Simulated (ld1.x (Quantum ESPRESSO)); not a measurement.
# A PAW potential for Br, from input to tests

Do these settings give a usable potential? It is generated, then checked for transferability, scattering, ghosts and hardness.

Method: ld1.x (Quantum ESPRESSO) 7.5, PBE, scalar-relativistic.

**1. Settings**

Typed settings, in words:

```
element                 : bromine (Br, Z = 35)
type                    : PAW
frozen core             : [Ne]
valence charge          : 25
reference configuration : 3s2 3p6 3d10 4s2 4p5
partial waves           : 3s (bound): rcut 0.75, rcutus 0.80 bohr; 4s (bound): rcut 0.75, rcutus 0.80 bohr; 3p (bound): rcut 0.75, rcutus 0.85 bohr; 4p (bound): rcut 0.75, rcutus 0.85 bohr; 3d (bound): rcut 0.40, rcutus 0.50 bohr; 3d channel at -2 Ry: rcut 0.40, rcutus 0.50 bohr
local potential         : all-electron potential smoothed inside 0.55 bohr (lloc = -1)
core correction         : a·sin(br)/r model core inside 0.35 bohr
augmentation charge     : PSQ, inside the norm-conserving radii
```

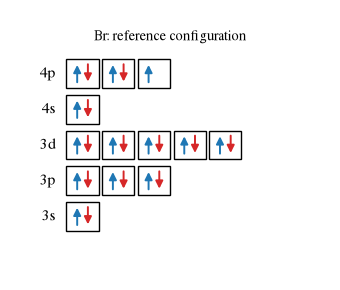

The outer shells as boxes. The arrows follow Hund's rule for the drawing; the calculation itself is spin-unpolarised.

The nodes and maxima of the atom's own shells, from an earlier all-electron run, set the scale for the radii.

All-electron outer shells of the reference configuration (PBE, scalar-relativistic, ld1.x):

```json
{"shell": "2s", "level (eV)": "-1733.10", "outermost node (bohr)": "0.06", "outermost maximum (bohr)": "0.16"}
{"shell": "2p", "level (eV)": "-1528.56", "outermost node (bohr)": "–", "outermost maximum (bohr)": "0.13"}
{"shell": "3s", "level (eV)": "-238.08", "outermost node (bohr)": "0.23", "outermost maximum (bohr)": "0.48"}
{"shell": "3p", "level (eV)": "-173.49", "outermost node (bohr)": "0.21", "outermost maximum (bohr)": "0.48"}
{"shell": "3d", "level (eV)": "-66.72", "outermost node (bohr)": "–", "outermost maximum (bohr)": "0.43"}
{"shell": "4s", "level (eV)": "-20.13", "outermost node (bohr)": "0.67", "outermost maximum (bohr)": "1.41"}
{"shell": "4p", "level (eV)": "-7.86", "outermost node (bohr)": "0.70", "outermost maximum (bohr)": "1.66"}
```

**2. Generation**

The input, Br.in:

```
 &input
   title='Br', zed=35., rel=1, dft='PBE', iswitch=3,
   config='[Ar] 3d10 4s2 4p5',
   nld=3, rlderiv=0.95, eminld=-19.0, emaxld=5.0, deld=0.04
 /
 &inputp
   pseudotype=3, lpaw=.true., tm=.true., lloc=-1, rcloc=0.55,
   nlcc=.true., rcore=0.35,
   which_augfun='PSQ', rmatch_augfun_nc=.true.,
   file_pseudopw='Br.UPF', file_wfcaegen='ae.wfc', file_wfcncgen='nc.wfc', file_beta='beta', file_chi='chi', file_wfcusgen='us.wfc'
 /
6
3S  1  0   2.00   0.00  0.75  0.80  0.0
4S  2  0   2.00   0.00  0.75  0.80  0.0
3P  2  1   6.00   0.00  0.75  0.85  0.0
4P  3  1   5.00   0.00  0.75  0.85  0.0
3D  3  2  10.00   0.00  0.40  0.50  0.0
3D  3  2   0.00  -2.00  0.40  0.50  0.0
 &test
   configts(1)='3s2 3p6 3d10 4s2 4p5'
 /
```

The run is started by

```bash
$ ld1.x < Br.in > Br.out
```

The output, Br.out (without the banner and most projector matrices):

```text
     Program LD1 v.7.5
     --------------------------- All-electron run ----------------------------

     Br
     scalar relativistic calculation

     atomic number is 35.00
     dft =PBE   lsd =0 sic =0 latt =0  beta=0.20 tr2=1.0E-14
     Exchange-correlation= PBE
                           (   1   4   3   4   0   0   0)
     mesh =1213 r(mesh) =  98.95369 a.u. xmin = -7.00 dx = 0.01250
     1 Ry =  13.60569312 eV, c = 137.03599908

     n l     nl                  e(Ry)          e(Ha)          e(eV)
     1 0     1S 1( 2.00)      -978.8645      -489.4322    -13318.1300
     2 0     2S 1( 2.00)      -127.3806       -63.6903     -1733.1013
     2 1     2P 1( 6.00)      -112.3470       -56.1735     -1528.5587
     3 0     3S 1( 2.00)       -17.4982        -8.7491      -238.0753
     3 1     3P 1( 6.00)       -12.7514        -6.3757      -173.4923
     3 2     3D 1(10.00)        -4.9037        -2.4519       -66.7184
     4 0     4S 1( 2.00)        -1.4798        -0.7399       -20.1342
     4 1     4P 1( 5.00)        -0.5777        -0.2888        -7.8596

     final scf error:  9.2E-15 reached in  38 iterations

     Etot =   -5212.829535 Ry,   -2606.414768 Ha,  -70924.158959 eV

     Ekin =    5325.613312 Ry,    2662.806656 Ha,   72458.660419 eV
     Encl =  -12569.667307 Ry,   -6284.833654 Ha, -171019.036043 eV
     Eh   =    2215.406330 Ry,    1107.703165 Ha,   30142.138670 eV
     Exc  =    -184.181870 Ry,     -92.090935 Ha,   -2505.922004 eV

     normalization and overlap integrals

     s(1S/1S) =  1.000000  <r> =   0.0427  <r2> =    0.0025  r(max) =   0.0279
     s(2S/2S) =  1.000000  <r> =   0.1895  <r2> =    0.0424  r(max) =   0.1584
     s(2P/2P) =  1.000000  <r> =   0.1654  <r2> =    0.0335  r(max) =   0.1280
     s(3S/3S) =  1.000000  <r> =   0.5514  <r2> =    0.3498  r(max) =   0.4817
     s(3P/3P) =  1.000000  <r> =   0.5641  <r2> =    0.3728  r(max) =   0.4817
     s(3D/3D) =  1.000000  <r> =   0.5904  <r2> =    0.4326  r(max) =   0.4305
     s(4S/4S) =  1.000000  <r> =   1.6749  <r2> =    3.2214  r(max) =   1.4115
     s(4P/4P) =  1.000000  <r> =   2.1055  <r2> =    5.2358  r(max) =   1.6606

     ------------------------ End of All-electron run ------------------------

     --------------------- Generating PAW atomic setup --------------------

      Generating local potential from pseudized AE potential:
      Matching radius rcloc =   0.5500

      Local pseudo, rcloc= 0.546 Estimated cut-off energy=    81.40 Ry

      Computing core charge for nlcc:

       r > 0.35 : true rho core
       r < 0.35 : rho core = a sin(br)/r    a=  28.97  b=   7.79

      Integrated core pseudo-charge :   1.61
      Wfc-us  3S rcutus= 0.794  Estimated cut-off energy=    83.22 Ry
      Wfc-us  4S rcutus= 0.794  Estimated cut-off energy=   162.36 Ry
      Wfc-us  3P rcutus= 0.856  Estimated cut-off energy=   114.01 Ry
      Wfc-us  4P rcutus= 0.856  Estimated cut-off energy=   209.86 Ry
      Wfc-us  3D rcutus= 0.494  Estimated cut-off energy=   459.14 Ry
      Wfc-us  3D rcutus= 0.494  Estimated cut-off energy=   466.67 Ry

     Required augmentation: PSQ   radius:    0.850000

     Q pseudized with Bessel functions
     Expected ecutrho=    2210.2642 due to l1=  2   l2=  2

     Estimated PAW energy = -947.422637 Ryd

     The PAW screened D coefficients
    47.71848    18.50436     0.00000     0.00000     0.00000     0.00000
    18.50436     7.13345     0.00000     0.00000     0.00000     0.00000
     0.00000     0.00000     3.42270     3.85358     0.00000     0.00000
     0.00000     0.00000     3.85358     1.58749     0.00000     0.00000
     0.00000     0.00000     0.00000     0.00000    -5.58228    -4.28893
     0.00000     0.00000     0.00000     0.00000    -4.28893    -3.29053

     The PAW descreened D coefficients (US)
     9.51088     1.67204     0.00000     0.00000     0.00000     0.00000
     1.67204     0.41370     0.00000     0.00000     0.00000     0.00000
     0.00000     0.00000    12.04237     0.58890     0.00000     0.00000
     0.00000     0.00000     0.58890    -2.71092     0.00000     0.00000
     0.00000     0.00000     0.00000     0.00000    -0.01434     0.18264
     0.00000     0.00000     0.00000     0.00000     0.18264     3.34137

     ------------------- End of pseudopotential generation -------------------

     [... the all-electron block is printed once more ...]


     Computing logarithmic derivative in   0.95211
     Computing logarithmic derivative in   0.95211
     Computing the partial wave expansion
     R is outside the sphere for l=    0 j= 0.00
     R is outside the sphere for l=    0 j= 0.00
     R is outside the sphere for l=    1 j= 0.00
     R is outside the sphere for l=    1 j= 0.00
     R is outside the sphere for l=    2 j= 0.00
     R is outside the sphere for l=    2 j= 0.00

     ---------------------- Testing the pseudopotential ----------------------

     Br
     scalar relativistic calculation

     atomic number is 35.00   valence charge is 25.00
     dft = SLA  PW   PBX  PBC   lsd =0 sic =0 latt =0  beta=0.20 tr2=1.0E-14
     mesh =1213 r(mesh) =  98.95369 xmin = -7.00 dx = 0.01250

     n l     nl             e AE (Ry)        e PS (Ry)    De AE-PS (Ry)
     1 0     3S   1( 2.00)      -17.49821      -17.49777       -0.00044
     2 1     3P   1( 6.00)      -12.75145      -12.75103       -0.00042
     3 2     3D   1(10.00)       -4.90371       -4.90328       -0.00043
     2 0     4S   1( 2.00)       -1.47984       -1.47975       -0.00009
     3 1     4P   1( 5.00)       -0.57767       -0.57761       -0.00006

     eps = 3.8E-15  iter =  9

     Etot =   -5212.829535 Ry,   -2606.414768 Ha,  -70924.158959 eV
     Etotps =  -947.422020 Ry,    -473.711010 Ha,  -12890.333268 eV

     Ekin =     909.212252 Ry,     454.606126 Ha,   12370.462884 eV
     Encl =   -2358.054028 Ry,   -1179.027014 Ha,  -32082.959469 eV
     Ehrt =     685.603030 Ry,     342.801515 Ha,    9328.104426 eV
     Ecxc =    -184.183274 Ry,     -92.091637 Ha,   -2505.941109 eV
     (Ecc =      -5.259953 Ry,      -2.629977 Ha,     -71.565309 eV)

     ---------------------- End of pseudopotential test ----------------------
```

Wall time 2.6 s (1 thread of Intel Xeon 6975P-C, shared host). (Generation and the later configuration tests together.)

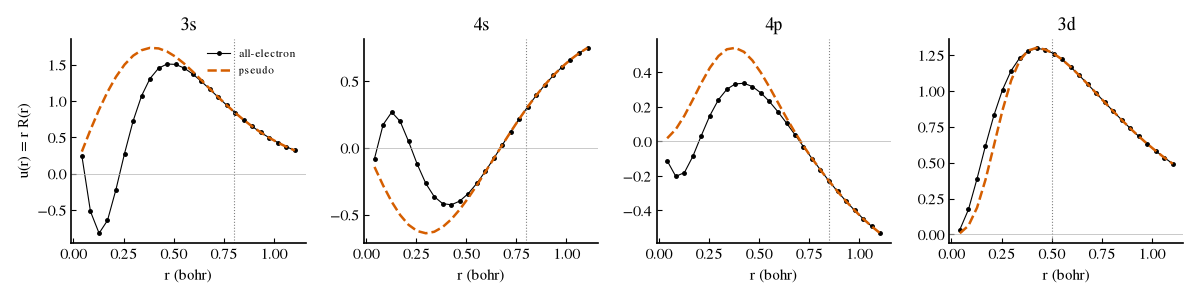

Bound waves of the atom and their pseudo partners (3s, 4s, 4p, 3d), with the matching radii dotted. The curves join 26 sampled radii, too few to resolve the innermost nodes.

**3. Testing the new file in other configurations**

The input, Br.test.in:

```
 &input
   title='Br', zed=35., rel=1, dft='PBE', iswitch=2,
   config='[Ar] 3d10 4s2 4p5'
 /
 &test
   file_pseudo='Br.UPF', nconf=8,
   configts(1)='3s2 3p6 3d10 4s2 4p5',
   configts(2)='3s2 3p6 3d10 4s2 4p4',
   configts(3)='3s2 3p6 3d10 4s2 4p3',
   configts(4)='3s2 3p6 3d10 4s2 4p2',
   configts(5)='3s2 3p6 3d10 4s2 4p1',
   configts(6)='3s2 3p6 3d10 4s2 4p4.5',
   configts(7)='3s2 3p6 3d10 4s1 4p5',
   configts(8)='3s2 3p6 3d10 4s2 4p5.3'
 /
```

The run is started by

```bash
$ ld1.x < Br.test.in > Br.test.out
```

Br.test.out, the pseudopotential blocks:

```text
     ---------------------- Testing the pseudopotential ----------------------

     Br
     scalar relativistic calculation

     atomic number is 35.00   valence charge is 25.00
     dft =SLA  PW   PBX  PBC   lsd =0 sic =0 latt =0  beta=0.20 tr2=1.0E-14
     mesh =1213 r(mesh) =  98.95369 xmin = -7.00 dx = 0.01250

     n l     nl             e AE (Ry)        e PS (Ry)    De AE-PS (Ry)
     1 0     3S   1( 2.00)      -17.49821      -17.49777       -0.00044
     2 1     3P   1( 6.00)      -12.75145      -12.75103       -0.00042
     3 2     3D   1(10.00)       -4.90371       -4.90328       -0.00043
     2 0     4S   1( 2.00)       -1.47984       -1.47975       -0.00009
     3 1     4P   1( 5.00)       -0.57767       -0.57761       -0.00006

     eps = 3.8E-15  iter =  9

     Etot =   -5212.829535 Ry,   -2606.414768 Ha,  -70924.158959 eV
     Etotps =  -947.422020 Ry,    -473.711010 Ha,  -12890.333268 eV

     Ekin =     909.212252 Ry,     454.606126 Ha,   12370.462884 eV
     Encl =   -2358.054028 Ry,   -1179.027014 Ha,  -32082.959469 eV
     Ehrt =     685.603030 Ry,     342.801515 Ha,    9328.104426 eV
     Ecxc =    -184.183274 Ry,     -92.091637 Ha,   -2505.941109 eV
     (Ecc =      -5.259953 Ry,      -2.629977 Ha,     -71.565309 eV)

     ---------------------- End of pseudopotential test ----------------------

     ---------------------- Testing the pseudopotential ----------------------

     Br
     [...]
     n l     nl             e AE (Ry)        e PS (Ry)    De AE-PS (Ry)
     1 0     3S   1( 2.00)      -18.32257      -18.32206       -0.00051
     2 1     3P   1( 6.00)      -13.57565      -13.57517       -0.00047
     3 2     3D   1(10.00)       -5.72681       -5.72630       -0.00051
     2 0     4S   1( 2.00)       -2.23398       -2.23386       -0.00013
     3 1     4P   1( 4.00)       -1.28406       -1.28397       -0.00009

     eps = 6.6E-15  iter =  8

     Etot =   -5211.906836 Ry,   -2605.953418 Ha,  -70911.604995 eV
     Etotps =  -946.499233 Ry,    -473.249616 Ha,  -12877.778101 eV
     dEtot_ae =       0.922699 Ry
     dEtot_ps =       0.922788 Ry,   Delta E=      -0.000088 Ry

     [...]
     ---------------------- End of pseudopotential test ----------------------

     ---------------------- Testing the pseudopotential ----------------------

     Br
     [...]
     n l     nl             e AE (Ry)        e PS (Ry)    De AE-PS (Ry)
     1 0     3S   1( 2.00)      -19.27105      -19.27047       -0.00058
     2 1     3P   1( 6.00)      -14.52376      -14.52322       -0.00054
     3 2     3D   1(10.00)       -6.67274       -6.67212       -0.00062
     2 0     4S   1( 2.00)       -3.07502       -3.07487       -0.00016
     3 1     4P   1( 3.00)       -2.07453       -2.07440       -0.00013

     eps = 2.6E-15  iter =  9

     Etot =   -5210.233974 Ry,   -2605.116987 Ha,  -70888.844544 eV
     Etotps =  -944.826197 Ry,    -472.413099 Ha,  -12855.015292 eV
     dEtot_ae =       2.595562 Ry
     dEtot_ps =       2.595823 Ry,   Delta E=      -0.000262 Ry

     [...]
     ---------------------- End of pseudopotential test ----------------------

     ---------------------- Testing the pseudopotential ----------------------

     Br
     [...]
     n l     nl             e AE (Ry)        e PS (Ry)    De AE-PS (Ry)
     1 0     3S   1( 2.00)      -20.32406      -20.32340       -0.00066
     2 1     3P   1( 6.00)      -15.57613      -15.57552       -0.00061
     3 2     3D   1(10.00)       -7.72172       -7.72097       -0.00076
     2 0     4S   1( 2.00)       -3.98388       -3.98370       -0.00019
     3 1     4P   1( 2.00)       -2.93163       -2.93148       -0.00015

     eps = 4.2E-15  iter =  9

     Etot =   -5207.736308 Ry,   -2603.868154 Ha,  -70854.862071 eV
     Etotps =  -942.328250 Ry,    -471.164125 Ha,  -12821.028991 eV
     dEtot_ae =       5.093227 Ry
     dEtot_ps =       5.093770 Ry,   Delta E=      -0.000543 Ry

     [...]
     ---------------------- End of pseudopotential test ----------------------

     ---------------------- Testing the pseudopotential ----------------------

     Br
     [...]
     n l     nl             e AE (Ry)        e PS (Ry)    De AE-PS (Ry)
     1 0     3S   1( 2.00)      -21.46927      -21.46852       -0.00075
     2 1     3P   1( 6.00)      -16.72036      -16.71968       -0.00068
     3 2     3D   1(10.00)       -8.86124       -8.86031       -0.00093
     2 0     4S   1( 2.00)       -4.94764       -4.94743       -0.00020
     3 1     4P   1( 1.00)       -3.84312       -3.84296       -0.00016

     eps = 7.2E-16  iter = 10

     Etot =   -5204.353576 Ry,   -2602.176788 Ha,  -70808.837653 eV
     Etotps =  -938.945115 Ry,    -469.472557 Ha,  -12774.999092 eV
     dEtot_ae =       8.475960 Ry
     dEtot_ps =       8.476906 Ry,   Delta E=      -0.000946 Ry

     [...]
     ---------------------- End of pseudopotential test ----------------------

     ---------------------- Testing the pseudopotential ----------------------

     Br
     [...]
     n l     nl             e AE (Ry)        e PS (Ry)    De AE-PS (Ry)
     1 0     3S   1( 2.00)      -17.89315      -17.89267       -0.00048
     2 1     3P   1( 6.00)      -13.14633      -13.14588       -0.00044
     3 2     3D   1(10.00)       -5.29816       -5.29770       -0.00047
     2 0     4S   1( 2.00)       -1.84438       -1.84428       -0.00011
     3 1     4P   1( 4.50)       -0.91887       -0.91879       -0.00008

     eps = 5.1E-15  iter =  8

     Etot =   -5212.456550 Ry,   -2606.228275 Ha,  -70919.084238 eV
     Etotps =  -947.049000 Ry,    -473.524500 Ha,  -12885.258065 eV
     dEtot_ae =       0.372985 Ry
     dEtot_ps =       0.373021 Ry,   Delta E=      -0.000036 Ry

     [...]
     ---------------------- End of pseudopotential test ----------------------

     ---------------------- Testing the pseudopotential ----------------------

     Br
     [...]
     n l     nl             e AE (Ry)        e PS (Ry)    De AE-PS (Ry)
     1 0     3S   1( 2.00)      -18.44035      -18.43980       -0.00055
     2 1     3P   1( 6.00)      -13.69278      -13.69226       -0.00051
     3 2     3D   1(10.00)       -5.84170       -5.84114       -0.00056
     2 0     4S   1( 1.00)       -2.29409       -2.29394       -0.00014
     3 1     4P   1( 5.00)       -1.33246       -1.33236       -0.00010

     eps = 5.6E-15  iter = 10

     Etot =   -5210.951055 Ry,   -2605.475528 Ha,  -70898.600937 eV
     Etotps =  -945.543449 Ry,    -472.771724 Ha,  -12864.774000 eV
     dEtot_ae =       1.878480 Ry
     dEtot_ps =       1.878572 Ry,   Delta E=      -0.000092 Ry

     [...]
     ---------------------- End of pseudopotential test ----------------------

     ---------------------- Testing the pseudopotential ----------------------

     Br
     [...]
     n l     nl             e AE (Ry)        e PS (Ry)    De AE-PS (Ry)
     1 0     3S   1( 2.00)      -17.28005      -17.27963       -0.00043
     2 1     3P   1( 6.00)      -12.53330      -12.53290       -0.00040
     3 2     3D   1(10.00)       -4.68571       -4.68530       -0.00041
     2 0     4S   1( 2.00)       -1.27532       -1.27524       -0.00008
     3 1     4P   1( 5.30)       -0.38640       -0.38635       -0.00005

     eps = 7.5E-15  iter =  9

     Etot =   -5212.973845 Ry,   -2606.486922 Ha,  -70926.122387 eV
     Etotps =  -947.566343 Ry,    -473.783172 Ha,  -12892.296880 eV
     dEtot_ae =      -0.144309 Ry
     dEtot_ps =      -0.144323 Ry,   Delta E=       0.000014 Ry

     [...]
     ---------------------- End of pseudopotential test ----------------------
```

Excitation and ionisation energies from 3s2 3p6 3d10 4s2 4p5, with the error of the potential.

```csv
valence configuration,charge,ΔE all-electron (eV),error AE − PS (meV)
3s2 3p6 3d10 4s2 4p4,+1,12.554,-1.2
3s2 3p6 3d10 4s2 4p3,+2,35.314,-3.6
3s2 3p6 3d10 4s2 4p2,+3,69.297,-7.4
3s2 3p6 3d10 4s2 4p1,+4,115.321,-13
3s2 3p6 3d10 4s2 4p4.5,+0.5,5.075,-0.5
3s2 3p6 3d10 4s1 4p5,+1,25.558,-1.3
3s2 3p6 3d10 4s2 4p5.3,-0.3,-1.963,+0.2
```

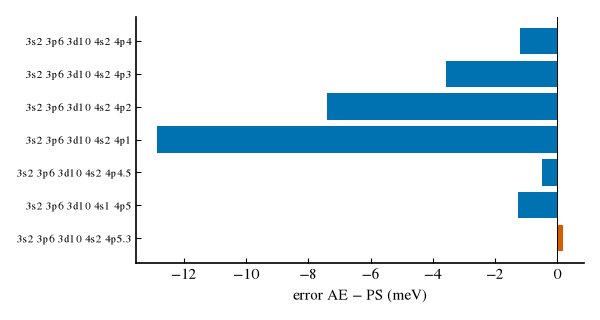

Error of the potential in each test configuration.

**4. Logarithmic derivatives**

Taken from the files of the generation run. The phase is arctan(r·u′/u) with u = r·R, unwrapped, with energies in Ry. A pole is an energy at which the radial function vanishes at the test radius. The pseudo phase is shifted by a multiple of π to meet the all-electron one at the reference energy. Levels narrower than the energy grid can be missing from the poles. Left out: p, where the overlap operator is not positive , so their phases aren't trusted. The last column is the largest difference on the grid between −1 and +1 Ry.

| channel | radius (bohr) | reference (Ry) | poles AE | poles PS | window around the reference with phases within 0.05 rad (Ry) | largest difference near zero (rad) |
| --- | --- | --- | --- | --- | --- | --- |
| s | 0.95 | -1.48 | -15.23 | -15.24 | the whole range | 0.000 |
| d | 0.95 | -4.90 | -2.28 | -2.28 | the whole range | 0.000 |

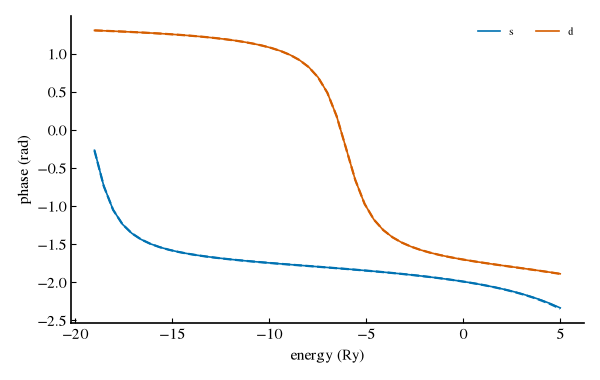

Phases by channel: all-electron solid, pseudo dashed.

**5. Plane-wave convergence, by spherical Bessel functions**

This step uses the generator's waves and projectors in a separate script. Basis: spherical Bessel functions vanishing at 20 bohr, q² up to the cutoff; potential fixed at the reference.

Even at 400 Ry an occupied level stays 8 mRy from its reference, so no cutoffs are read. The overlap operator is not positive in p (lowest eigenvalue -0.150), so the test is not defined there. The ghost test is not conclusive.

**6. What came out**

| quantity | value |
| --- | --- |
| cutoffs | not determined |
| bound ghosts | not determined |
| largest test error (AE − PS) | -13 meV, for 3s2 3p6 3d10 4s2 4p1 |
| largest phase difference near zero energy, channels read | 0.000 rad |
| lowest eigenvalue of the overlap (Bessel basis) | -0.150 (p) |
| density cutoff estimated by the generator | 2210 Ry |

In words: The overlap operator is not positive definite in p, so a plane-wave run would break down once the basis is large enough. By total energies transferability is good: the largest error is 13 meV on 115.3 eV, for 3s2 3p6 3d10 4s2 4p1. Even at 400 Ry an occupied level stays 8 mRy from its reference, so no cutoffs are read. Ghosts could not be judged. Near zero energy the phases of the channels with partial waves that could be evaluated agree within 0.001 rad. These are tests on the free atom; a crystal test is still owed.
